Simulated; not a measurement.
The plutonium ion Pu⁶¹⁺ in the configuration [Ar] 3d10 4s2 4p3 (high spin). Computed with the in-house radial solver: scalar-relativistic Kohn-Sham, PBE, spin-polarised, spherical densities, finite nucleus.

```
Z 94
configuration [Ar] 3d10 4s2 4p3
relativity scalar-relativistic
functional pbe,pbe
spin polarised
nucleus finite rms 5.8948 fm
c 137.035999084
```

Wanted: the radial spin density.

The curve integrates to 3 unpaired electrons, held by 4p (+3). Its largest value, 14.8 electrons/bohr, lies near r = 0.29 bohr. Regions of the opposite sign are negligible.

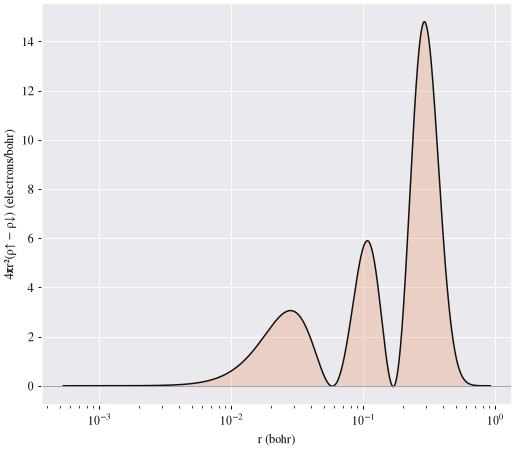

Cost: the run behind this took 0.17 s (wall time) on one thread (processor not recorded).
